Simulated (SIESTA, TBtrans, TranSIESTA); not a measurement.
# Green-function transport: 11 atomic layers of ZnSe(001), Se-terminated, between Ag(100) leads (relaxed at zero bias, lead layers held), part 3 of 4

Aim: how much does the transmission of 11 atomic layers of ZnSe(001), Se-terminated, between Ag(100) leads (relaxed at zero bias, lead layers held) hang on the level of theory, and what does each level cost? The current runs along the third cell vector; the first and last atoms are layers of the leads.

SIESTA 5.4.2, TranSIESTA 5.4.2 and TBtrans 5.4.2; PBE, numerical atomic orbitals (DZP), PseudoDojo norm-conserving files converted to PSML; other levels are named step by step (the session's first sound run).

So far, transmission at the Fermi level: step 5 (transmission at zero bias) 0.00206. Also open channels of the lead: step 5 1.84.

**6. The junction at zero bias, case periodic cell**

This step: PBE, numerical atomic orbitals (DZP), PseudoDojo norm-conserving files converted to PSML; periodic run of the junction (SIESTA 5.4.2).

Changed here: periodic cell. A periodic run needs no contour and no self-energies in its cycle; at zero bias it agrees with the open one where the leads screen well.

DEV.fdf reads:

```
SystemLabel DEV
NumberOfAtoms 37
NumberOfSpecies 3
%block ChemicalSpeciesLabel
  1 47 Ag
  2 34 Se
  3 30 Zn
%endblock ChemicalSpeciesLabel
LatticeConstant 1.0 Ang
%block LatticeVectors
  4.150000 0.000000 0.000000
  0.000000 4.150000 0.000000
  0.000000 0.000000 42.507893
%endblock LatticeVectors
AtomicCoordinatesFormat Ang
%block AtomicCoordinatesAndAtomicSpecies
  0.000000 0.000000 1.037500 1
  2.075000 2.075000 1.037500 1
  2.075000 0.000000 3.112500 1
  0.000000 2.075000 3.112500 1
  0.000000 0.000000 5.187500 1
  2.075000 2.075000 5.187500 1
  2.075000 0.000000 7.262500 1
  0.000000 2.075000 7.262500 1
  0.000000 0.000000 9.324841 1
  2.075000 2.075000 9.309007 1
  2.075000 -0.000000 11.263598 1
  0.000000 2.075000 11.439461 1
  0.000000 0.000000 13.237017 2
  2.075000 0.000001 14.660829 3
  2.075000 2.075000 16.043939 2
  0.000000 2.075000 17.428669 3
  -0.000001 -0.000000 18.817279 2
  2.075001 -0.000000 20.217847 3
  2.075000 2.075000 21.617906 2
  -0.000000 2.075000 23.004498 3
  0.000000 -0.000000 24.389307 2
  2.074998 -0.000000 25.769529 3
  2.075000 2.074999 27.196495 2
  2.075000 -0.000000 29.170464 1
  0.000000 2.075000 28.995226 1
  0.000000 0.000000 31.130854 1
  2.075000 2.075000 31.115760 1
  2.075004 -0.000004 33.193259 1
  0.000000 2.075000 33.192553 1
  0.000000 0.000000 35.245393 1
  2.075000 2.075000 35.245393 1
  2.075000 0.000000 37.320393 1
  0.000000 2.075000 37.320393 1
  0.000000 0.000000 39.395393 1
  2.075000 2.075000 39.395393 1
  2.075000 0.000000 41.470393 1
  0.000000 2.075000 41.470393 1
%endblock AtomicCoordinatesAndAtomicSpecies
XC.Functional GGA
XC.Authors PBE
PAO.BasisSize DZP
PAO.EnergyShift 0.01 Ry
PAO.SplitNorm 0.15
Mesh.Cutoff 300 Ry
ElectronicTemperature 300 K
Spin non-polarized
MaxSCFIterations 200
SCF.MustConverge true
SCF.DM.Tolerance 0.0001
SCF.H.Tolerance 0.001 eV
SCF.Mixer.Method Pulay
SCF.Mixer.Weight 0.05
SCF.Mixer.History 10
WriteMullikenPop 1
%block kgrid.MonkhorstPack
  6 0 0 0.0
  0 6 0 0.0
  0 0 2 0.0
%endblock kgrid.MonkhorstPack
%block TS.Elecs
  Left
  Right
%endblock TS.Elecs
%block TS.Elec.Left
  HS ELEC.TSHS
  DM-init bulk
  chemical-potential Left
  semi-inf-direction -A3
  electrode-position 1
  bulk true
  Eta 0.0001 eV
  Out-of-core true
  tbt.Out-of-core false
%endblock TS.Elec.Left
%block TS.Elec.Right
  HS ELEC.TSHS
  DM-init bulk
  chemical-potential Right
  semi-inf-direction +A3
  electrode-position end -1
  bulk true
  Eta 0.0001 eV
  Out-of-core true
  tbt.Out-of-core false
%endblock TS.Elec.Right
%block TS.ChemPots
  Left
  Right
%endblock TS.ChemPots
%block TS.ChemPot.Left
  mu V/2
  contour.eq
    begin
      C-Left
      T-Left
    end
%endblock TS.ChemPot.Left
%block TS.Contour.C-Left
  part circle
  from -150.0 eV + V/2 to -10 kT + V/2
  points 40
  method g-legendre
%endblock TS.Contour.C-Left
%block TS.Contour.T-Left
  part tail
  from prev to inf
  points 10
  method g-fermi
%endblock TS.Contour.T-Left
%block TS.ChemPot.Right
  mu -V/2
  contour.eq
    begin
      C-Right
      T-Right
    end
%endblock TS.ChemPot.Right
%block TS.Contour.C-Right
  part circle
  from -150.0 eV - V/2 to -10 kT - V/2
  points 40
  method g-legendre
%endblock TS.Contour.C-Right
%block TS.Contour.T-Right
  part tail
  from prev to inf
  points 10
  method g-fermi
%endblock TS.Contour.T-Right
TS.Elecs.Neglect.Principal true
TS.Contours.Eq.Pole 2.5 eV
%block TS.Contours.nEq
  neq
%endblock TS.Contours.nEq
%block TS.Contour.nEq.neq
  part line
  from -|V|/2 - 5 kT to |V|/2 + 5 kT
  delta 0.02 eV
  method mid-rule
%endblock TS.Contour.nEq.neq
Diag.ParallelOverK true
SaveElectrostaticPotential true
DM.UseSaveDM true
SolutionMethod diagon
TS.HS.Save true
```

Command:

```bash
OMP_NUM_THREADS=1 mpirun -n 4 siesta DEV.fdf > periodic.scf0.out
```

What it wrote:

```text
[...]
initatomlists: Number of atoms, orbitals, and projectors:     37   697   666
siesta: k-grid: Number of k-points = 46
Attempting to read DM from file... Failed...
InitMesh: MESH = 48 x 48 x 450 = 1036800
[...]
iscf     Eharris(eV)        E_KS(eV)     FreeEng(eV)     dDmax    Ef(eV) dHmax(eV)
[...]
scf:   24  -157866.862573  -157866.862576  -157866.884556  0.000174 -2.288461  0.002534
   scf:   25  -157866.862572  -157866.862574  -157866.884558  0.000124 -2.288636  0.002395
   scf:   26  -157866.862576  -157866.862575  -157866.884559  0.000067 -2.288653  0.001413
   scf:   27  -157866.862575  -157866.862575  -157866.884559  0.000041 -2.288631  0.000978
[...]
SCF Convergence by DM+H criterion
max |DM_out - DM_in|         :     0.0000410266
max |H_out - H_in|      (eV) :     0.0009776965
SCF cycle converged after 27 iterations
siesta:         Total = -157866.862575
siesta:         Fermi =      -2.288631
Job completed
```

Elapsed: 7 min, on 4 MPI ranks of Arm Neoverse V2, shared host; peak memory 1.4 GiB.

Counted from each run's Fermi level, the end layer's on-site energies lie 0.021 eV from those of the bulk electrode, a small step on average.

**7. T(E) at 0 V, case periodic cell**

This step: PBE, numerical atomic orbitals (DZP), PseudoDojo norm-conserving files converted to PSML; Hamiltonian of the periodic cell between leads' self-energies (TBtrans 5.4.2).

TBT.fdf reads:

```
TS.Voltage 0 eV
TBT.HS DEV.TSHS
%block TBT.k
  12 0 0 0.0
  0 12 0 0.0
  0 0 1 0.0
%endblock TBT.k
%block TBT.Contour.line
  from -0.62 eV to 0.62 eV
  delta 0.04 eV
  method mid-rule
%endblock TBT.Contour.line
TBT.T.Bulk true
TBT.DOS.Gf true
TBT.T.Eig 0
TBT.Elecs.Eta 0.0001 eV
%include DEV.fdf
```

Command:

```bash
OMP_NUM_THREADS=1 mpirun -n 4 tbtrans TBT.fdf > periodic.tbt0.out
```

What it wrote:

```text
[set-up: chosen lines alone; mixer, timer, moment and ruler lines and repeats of a warning are left out throughout]
                           *  WELCOME TO TBtrans  *
reinit: Reading from file TBT.fdf
reinit: System Label: DEV
tbt: Number of transport k-points = 74
tbt: Electronic temperature (reference)             =  300.0000 K
tbt: No applied bias
tbt:           >> Electrodes <<
tbt: >> Left
tbt:   Chemical shift                               =    0.000000 eV
tbt:   Electronic temperature                       =  300.000000 K
[...]
tbt:   Electronic temperature                       =  300.000000 K
tbt:   Electrode self-energy imaginary Eta          =  0.1000E-03 eV
ts:              >> TBtrans contour <<
 Left principal cell is perfect!
 Right principal cell is perfect!
Region (21): [A]-device
  [ 9 -- 29 ]
  [ 1 -- 8 ]
  [ 9 -- 14 ]
  [ 30 -- 37 ]
  [ 23 -- 29 ]
Region (5): [TRI] device region
tbt: [memory] sum of electrode and sparse: 11.975 MB
tbt: Estimated file size of DEV.TBT.nc: 6.135 MB
[...]
Currents (ensure entire Fermi function window):
Left -> Right, V [V] / I [A]:  0.00000     V /  0.00000     A
Left -> Right, V [V] / P [W]:  0.00000     V /  0.00000     W
```

It took 3.3 min on 4 MPI ranks; peak memory 0.23 GiB.

One spin. Transmission against energy, zero at the Fermi level:

| energy (eV) | transmission |
| --- | --- |
| -0.600 | 0.00398 |
| -0.480 | 0.00245 |
| -0.320 | 0.00202 |
| -0.200 | 0.00189 |
| -0.080 | 0.00188 |
| 0.000 | 0.00194 |
| 0.080 | 0.00205 |
| 0.200 | 0.00236 |
| 0.320 | 0.00291 |
| 0.480 | 0.00430 |
| 0.600 | 0.00626 |

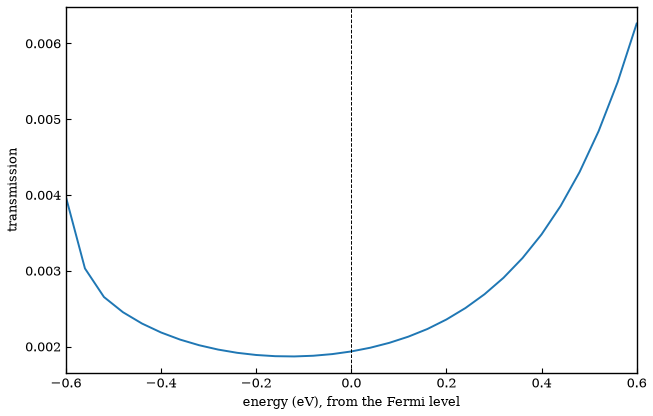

Transmission, plotted against energy.

The conductance is 0.00195 G0, 6.0 % under that of the case PBE, DZP. The thermopower is negative, since T(E) rises through the Fermi level. A single transverse k-point gives 53 % of T at the Fermi level, so the value hangs on the mesh. By hand: Mott's formula S = −(π²k²T/3e) d ln T/dE has the factor 7.33 µV/K × eV at 300 K; T(−0.05 eV) = 0.001896 and T(+0.05 eV) = 0.002002 give a slope of 0.543 per eV and S ≈ -3.98 µV/K, against -4.05 from the full integral. Per area that is a resistance of 1.14 Ω µm².

**8. Self-consistent junction, 0 V, case basis SZP, periodic cell**

This step: PBE, numerical atomic orbitals (SZP), PseudoDojo norm-conserving files converted to PSML; periodic run of the junction (SIESTA 5.4.2).

Changed here: basis SZP, periodic cell. A smaller basis is cheaper as a rule and a larger one more complete; the conductance shows what that is worth. The electrode was run again at this level first.

Changes to DEV.fdf since step 6:

```diff
@@ -56,3 +56,3 @@
 XC.Authors PBE
-PAO.BasisSize DZP
+PAO.BasisSize SZP
 PAO.EnergyShift 0.01 Ry
```

Command:

```bash
OMP_NUM_THREADS=1 mpirun -n 4 siesta DEV.fdf > szp.scf0.out
```

What it wrote:

```text
[...]
initatomlists: Number of atoms, orbitals, and projectors:     37   487   666
siesta: k-grid: Number of k-points = 46
Attempting to read DM from file... Failed...
InitMesh: MESH = 48 x 48 x 450 = 1036800
[...]
iscf     Eharris(eV)        E_KS(eV)     FreeEng(eV)     dDmax    Ef(eV) dHmax(eV)
[...]
scf:   23  -157856.431471  -157856.431476  -157856.450892  0.000217 -2.198752  0.003579
   scf:   24  -157856.431475  -157856.431476  -157856.450895  0.000133 -2.198972  0.002193
   scf:   25  -157856.431477  -157856.431476  -157856.450895  0.000028 -2.199048  0.001771
   scf:   26  -157856.431478  -157856.431477  -157856.450896  0.000054 -2.199220  0.000988
[...]
SCF Convergence by DM+H criterion
max |DM_out - DM_in|         :     0.0000542084
max |H_out - H_in|      (eV) :     0.0009881156
SCF cycle converged after 26 iterations
siesta:         Total = -157856.431477
siesta:         Fermi =      -2.199220
Job completed
```

The job ended after 2.7 min (4 MPI ranks; peak memory 1.2 GiB).

Counted from each run's Fermi level, the end layer's on-site energies lie 0.012 eV from those of the bulk electrode, a small step on average.

**9. T(E) at 0 V, case basis SZP, periodic cell**

This step: PBE, numerical atomic orbitals (SZP), PseudoDojo norm-conserving files converted to PSML; Hamiltonian of the periodic cell between leads' self-energies (TBtrans 5.4.2).

TBT.fdf is that of step 7.

Command:

```bash
OMP_NUM_THREADS=1 mpirun -n 4 tbtrans TBT.fdf > szp.tbt0.out
```

What it wrote:

```text
[set-up: chosen lines alone; mixer, timer, moment and ruler lines and repeats of a warning are left out throughout]
                           *  WELCOME TO TBtrans  *
reinit: Reading from file TBT.fdf
reinit: System Label: DEV
tbt: Number of transport k-points = 74
tbt: Electronic temperature (reference)             =  300.0000 K
tbt: No applied bias
tbt:           >> Electrodes <<
tbt: >> Left
tbt:   Chemical shift                               =    0.000000 eV
tbt:   Electronic temperature                       =  300.000000 K
[...]
tbt:   Electronic temperature                       =  300.000000 K
tbt:   Electrode self-energy imaginary Eta          =  0.1000E-03 eV
ts:              >> TBtrans contour <<
 Left principal cell is perfect!
 Right principal cell is perfect!
Region (21): [A]-device
  [ 9 -- 29 ]
  [ 1 -- 8 ]
  [ 9 -- 14 ]
  [ 30 -- 37 ]
  [ 23 -- 29 ]
Region (4): [TRI] device region
tbt: [memory] sum of electrode and sparse: 7.409 MB
tbt: Estimated file size of DEV.TBT.nc: 4.296 MB
[...]
Currents (ensure entire Fermi function window):
Left -> Right, V [V] / I [A]:  0.00000     V /  0.00000     A
Left -> Right, V [V] / P [W]:  0.00000     V /  0.00000     W
```

Run time: 67 s. Hardware: 4 MPI ranks; peak memory 0.21 GiB.

One spin. Table of transmission by energy, zero at the Fermi level:

| energy (eV) | transmission |
| --- | --- |
| -0.600 | 0.00107 |
| -0.480 | 6.8e-4 |
| -0.320 | 4.8e-4 |
| -0.200 | 3.9e-4 |
| -0.080 | 3.3e-4 |
| 0.000 | 3.1e-4 |
| 0.080 | 2.9e-4 |
| 0.200 | 2.7e-4 |
| 0.320 | 2.6e-4 |
| 0.480 | 2.7e-4 |
| 0.600 | 2.9e-4 |

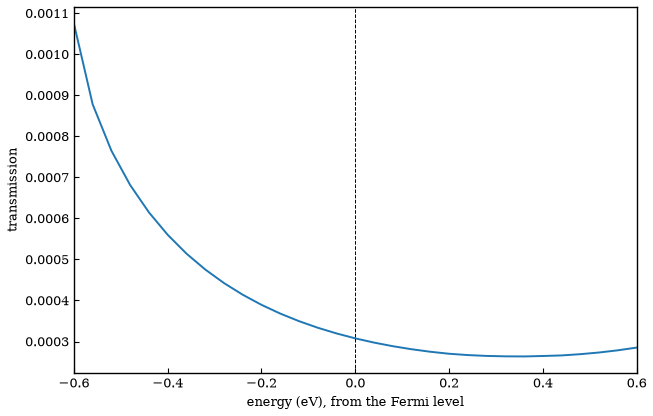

Transmission, plotted against energy.

The conductance is 3.1e-4 G0, 0.15 times that of the case PBE, DZP. The thermopower is positive, since T(E) falls through the Fermi level. Per area that is a resistance of 7.20 Ω µm².

**10. The junction at zero bias, case functional LDA, periodic cell**

This step: LDA, numerical atomic orbitals (DZP), PseudoDojo norm-conserving files converted to PSML; periodic run of the junction (SIESTA 5.4.2).

Changed here: functional LDA, periodic cell. The functional moves the levels of the channel against the Fermi level. The electrode was run again at this level first.

Changes to DEV.fdf since step 8:

```diff
@@ -54,5 +54,5 @@
 %endblock AtomicCoordinatesAndAtomicSpecies
-XC.Functional GGA
-XC.Authors PBE
-PAO.BasisSize SZP
+XC.Functional LDA
+XC.Authors PW92
+PAO.BasisSize DZP
 PAO.EnergyShift 0.01 Ry
```

Command:

```bash
OMP_NUM_THREADS=1 mpirun -n 4 siesta DEV.fdf > lda.scf0.out
```

What it wrote:

```text
[...]
initatomlists: Number of atoms, orbitals, and projectors:     37   697   666
siesta: k-grid: Number of k-points = 46
Attempting to read DM from file... Failed...
InitMesh: MESH = 48 x 48 x 450 = 1036800
[...]
iscf     Eharris(eV)        E_KS(eV)     FreeEng(eV)     dDmax    Ef(eV) dHmax(eV)
[...]
scf:   25  -157815.317714  -157815.317716  -157815.340701  0.000071 -2.689241  0.002114
   scf:   26  -157815.317717  -157815.317716  -157815.340701  0.000028 -2.689335  0.001649
   scf:   27  -157815.317716  -157815.317716  -157815.340701  0.000017 -2.689375  0.001268
   scf:   28  -157815.317716  -157815.317716  -157815.340701  0.000036 -2.689421  0.000807
[...]
SCF Convergence by DM+H criterion
max |DM_out - DM_in|         :     0.0000363194
max |H_out - H_in|      (eV) :     0.0008065339
SCF cycle converged after 28 iterations
siesta:         Total = -157815.317716
siesta:         Fermi =      -2.689421
Job completed
```

Wall time 7 min (4 MPI ranks); peak memory 1.4 GiB.

Counted from each run's Fermi level, the end layer's on-site energies lie 0.024 eV from those of the bulk electrode, a small step on average.

**11. Transmission at zero bias, case functional LDA, periodic cell**

This step: LDA, numerical atomic orbitals (DZP), PseudoDojo norm-conserving files converted to PSML; Hamiltonian of the periodic cell between leads' self-energies (TBtrans 5.4.2).

TBT.fdf is that of step 9.

Command:

```bash
OMP_NUM_THREADS=1 mpirun -n 4 tbtrans TBT.fdf > lda.tbt0.out
```

What it wrote:

```text
[set-up: chosen lines alone; mixer, timer, moment and ruler lines and repeats of a warning are left out throughout]
                           *  WELCOME TO TBtrans  *
reinit: Reading from file TBT.fdf
reinit: System Label: DEV
tbt: Number of transport k-points = 74
tbt: Electronic temperature (reference)             =  300.0000 K
tbt: No applied bias
tbt:           >> Electrodes <<
tbt: >> Left
tbt:   Chemical shift                               =    0.000000 eV
tbt:   Electronic temperature                       =  300.000000 K
[...]
tbt:   Electronic temperature                       =  300.000000 K
tbt:   Electrode self-energy imaginary Eta          =  0.1000E-03 eV
ts:              >> TBtrans contour <<
 Left principal cell is perfect!
 Right principal cell is perfect!
Region (21): [A]-device
  [ 9 -- 29 ]
  [ 1 -- 8 ]
  [ 9 -- 14 ]
  [ 30 -- 37 ]
  [ 23 -- 29 ]
Region (5): [TRI] device region
tbt: [memory] sum of electrode and sparse: 11.458 MB
tbt: Estimated file size of DEV.TBT.nc: 6.135 MB
[...]
Currents (ensure entire Fermi function window):
Left -> Right, V [V] / I [A]:  0.00000     V /  0.00000     A
Left -> Right, V [V] / P [W]:  0.00000     V /  0.00000     W
```

The job ended after 3.3 min (4 MPI ranks; peak memory 0.23 GiB).

One spin. Table of transmission by energy, zero at the Fermi level:

| energy (eV) | transmission |
| --- | --- |
| -0.600 | 0.00483 |
| -0.560 | 0.00514 |
| -0.480 | 0.00436 |
| -0.320 | 0.00315 |
| -0.200 | 0.00296 |
| -0.080 | 0.00297 |
| 0.000 | 0.00308 |
| 0.080 | 0.00330 |
| 0.200 | 0.00386 |
| 0.320 | 0.00485 |
| 0.480 | 0.00724 |
| 0.600 | 0.0103 |

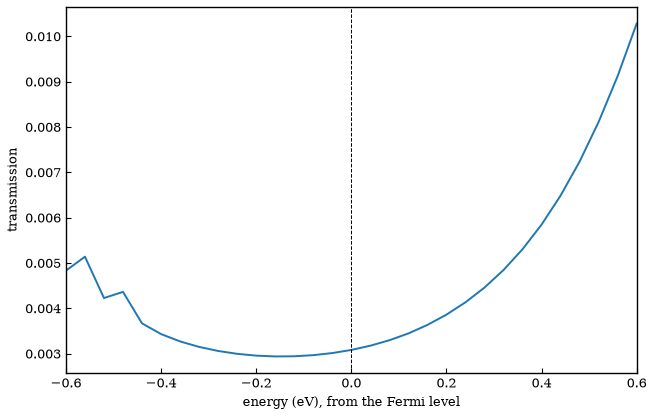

Transmission against energy.

The conductance is 0.00310 G0, 50 % over that of the case PBE, DZP. The thermopower is negative, since T(E) rises through the Fermi level. A single transverse k-point gives 55 % of T at the Fermi level, so the value hangs on the mesh. By hand: Mott's formula S = −(π²k²T/3e) d ln T/dE has the factor 7.33 µV/K × eV at 300 K; T(−0.05 eV) = 0.003003 and T(+0.05 eV) = 0.003207 give a slope of 0.657 per eV and S ≈ -4.82 µV/K, against -4.90 from the full integral. Per area that is a resistance of 0.716 Ω µm².

**12. The junction at zero bias**

This step: PBE, numerical atomic orbitals (DZP), PseudoDojo norm-conserving files converted to PSML; periodic run of the junction (SIESTA 5.4.2).

 The transverse mesh named in this case acts in the transmission step alone.

Changes to DEV.fdf since step 10:

```diff
@@ -54,4 +54,4 @@
 %endblock AtomicCoordinatesAndAtomicSpecies
-XC.Functional LDA
-XC.Authors PW92
+XC.Functional GGA
+XC.Authors PBE
 PAO.BasisSize DZP
```

Command:

```bash
OMP_NUM_THREADS=1 mpirun -n 4 siesta DEV.fdf > dense.scf0.out
```

What it wrote:

```text
[...]
initatomlists: Number of atoms, orbitals, and projectors:     37   697   666
siesta: k-grid: Number of k-points = 46
Attempting to read DM from file... Failed...
InitMesh: MESH = 48 x 48 x 450 = 1036800
[...]
iscf     Eharris(eV)        E_KS(eV)     FreeEng(eV)     dDmax    Ef(eV) dHmax(eV)
[...]
scf:   24  -157866.862573  -157866.862576  -157866.884556  0.000174 -2.288461  0.002534
   scf:   25  -157866.862572  -157866.862574  -157866.884558  0.000124 -2.288636  0.002395
   scf:   26  -157866.862576  -157866.862575  -157866.884559  0.000067 -2.288653  0.001413
   scf:   27  -157866.862575  -157866.862575  -157866.884559  0.000041 -2.288631  0.000978
[...]
SCF Convergence by DM+H criterion
max |DM_out - DM_in|         :     0.0000410266
max |H_out - H_in|      (eV) :     0.0009776965
SCF cycle converged after 27 iterations
siesta:         Total = -157866.862575
siesta:         Fermi =      -2.288631
Job completed
```

Wall time 7.2 min (4 MPI ranks); peak memory 1.4 GiB.

Counted from each run's Fermi level, the end layer's on-site energies lie 0.021 eV from those of the bulk electrode, a small step on average.

(Continued in part 4 of 4.)

[Logs are printed without paths, hosts, clocks, repeated set-up lines and the standing remarks that a program may print on its own settings, such as how far it seeks lower states.]

[Hosts, paths, dates, database ids (printed as entryN), source tags and the programs' standing remarks are cut or masked in the printed files.]

[The hand estimate by Mott's formula is printed only where it lies within 25 % of the full integral.]
